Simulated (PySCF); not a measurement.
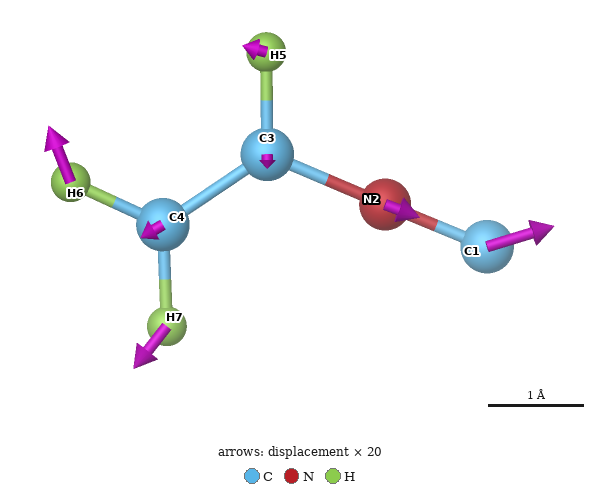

This is a relaxation of C$_{3}$H$_{3}$N. The starting structure is drawn; purple arrows show the displacements, 20 times their true length. The two geometries are superimposed by the best rigid fit.

Style: ball-and-stick. Shown face on.

The start comes from GFN2-xTB.

The calculation used PySCF, PBE0-D3(BJ)/def2-SVP geometry optimisation, gas phase. 

Q: Describe the change and its energy.

A: The largest move after the best rigid fit is that of C1, 0.037 Å. By element the largest moves are C 0.037 Å, H 0.032 Å, N 0.020 Å. Near-neighbour distances that change, for instance: N2–C3 1.355 → 1.372 Å, C4–H6 1.075 → 1.091 Å, C3–H5 1.083 → 1.095 Å, C3–C4 1.325 → 1.335 Å. After 2 geometry steps the energy has fallen by 0.68 kcal/mol. The run took roughly 10 core-seconds on a shared host.
